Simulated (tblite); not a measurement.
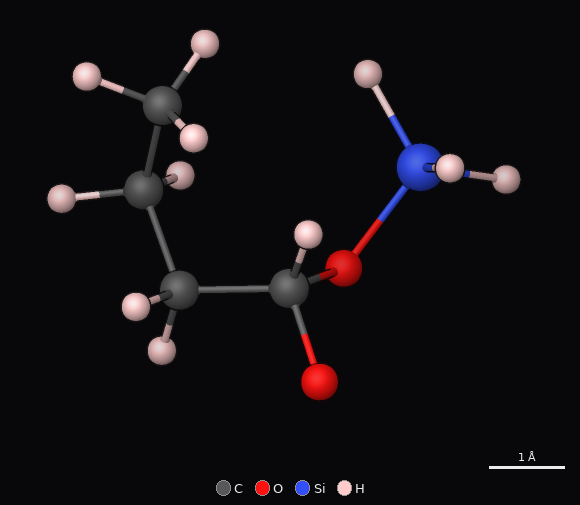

This is the input geometry for a relaxation of C4H11O2Si (multiplicity 2). A ball-and-stick model, seen face on.

Computed with GFN2-xTB geometry optimisation, gas phase (tblite 0.8.0).

```xyz
18

C    -1.5324    0.8625   -0.4422
C    -1.3427   -0.6273   -0.3439
C    -0.6362   -1.0488    0.9479
C     0.7244   -0.4119    1.0601
O     1.3444   -0.8180    2.2662
O     1.5402   -0.7908   -0.0025
Si    2.1527    0.5950   -0.8208
H    -1.1672    1.3109    0.5126
H    -1.1246    1.3168   -1.3446
H    -2.6423    1.0144   -0.4617
H    -0.7681   -1.0070   -1.2091
H    -2.3439   -1.1373   -0.3183
H    -0.5536   -2.1417    1.0160
H    -1.2863   -0.7518    1.8031
H     0.6656    0.6931    1.1268
H     1.2075    1.0873   -1.8161
H     2.3150    1.6547    0.1954
H     3.4388    0.2061   -1.4298
```

> What does the optimiser find from here?

After 226 geometry steps the energy has fallen by 1.263 eV. H16 moves most after the best rigid fit: 3.27 Å. Largest moves by element: H 3.27 Å, O 1.30 Å, Si 1.00 Å, C 0.90 Å. Among the contacts that change: O5–Si7 3.490 → 2.672 Å, C4–O5 1.416 → 1.282 Å, C3–C4 1.506 → 1.594 Å, O6–Si7 1.722 → 1.644 Å. Among the angles between lasting bonds that change: C3–C4–H15 112.2° → 101.7°, O6–Si7–H18 107.1° → 97.5°, O5–C4–H15 104.9° → 112.8°. Among other motions, groups turn about C4–O6 by about 125°, C1–C2 by about 65°, O6–Si7 by about 25°. Cost: 1.6 s on 1 thread of Arm Neoverse V1 (shared host).

The structure at the end:

```xyz
18

C    -2.3864    0.6311   -0.2790
C    -1.4489   -0.5538   -0.4601
C    -0.4969   -0.7529    0.7014
C     0.6308    0.3722    0.7671
O     1.3863    0.2128    1.7909
O     1.2837    0.4041   -0.4488
Si    2.8888    0.0494   -0.4130
H    -1.8265    1.5646   -0.2616
H    -3.0940    0.6816   -1.1032
H    -2.9436    0.5436    0.6513
H    -0.8745   -0.4349   -1.3805
H    -2.0426   -1.4689   -0.5514
H     0.0624   -1.6832    0.6013
H    -1.0088   -0.7367    1.6625
H     0.0150    1.3069    0.8240
H     3.6303    1.0293    0.3720
H     3.0804   -1.3015    0.1137
H     3.1358    0.1424   -1.8476
```

After the run, drawn alike:

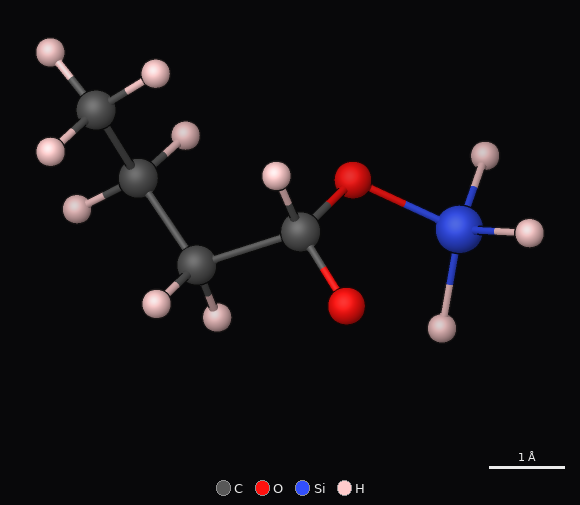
